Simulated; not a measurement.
# Amorphous 79Al₂O₃–21HfO₂ (mol %): distribution of bond angles

Amorphous 79Al₂O₃–21HfO₂ (mol %) at 3.94 g/cm³. 110 atoms were held at 5000 K as a melt, then quenched to 300 K at 50 K/ps, with the pair potential of Pedone and co-workers (2006); then Hf took the place of Zr. After that the atoms were relaxed with PBE in the fixed cell. The density was set from the start. At this density PBE finds a pressure of −3.6 GPa: the cell would rather shrink.

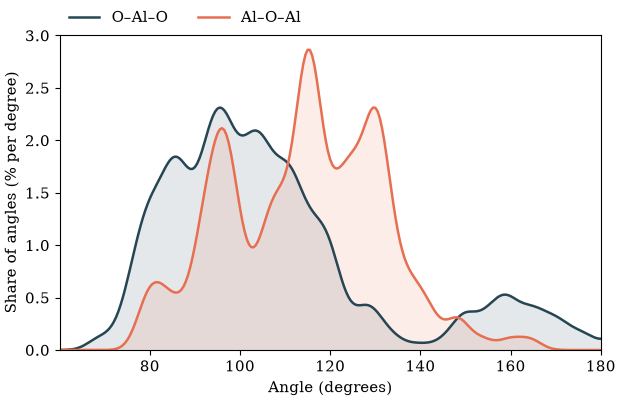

The O–Al–O angles average 107.0° with a standard deviation of 24.2°; 17 of the 38 Al atoms have four neighbours, 16 five and 5 six, counted to 2.5 Å. The Al–O–Al angles average 114.3° with a standard deviation of 17.4°. The curves are smoothed by 2.5°.

Unless a measurement is named, the values are calculated.

Run time: 5.5 min on 4 threads of Intel Xeon at 2.50GHz (Skylake/Cascade Lake), shared host (relaxation of atoms, PBE, Hf5Al38O67, 110 atoms, k-mesh 1×1×1, cutoff 420 eV).
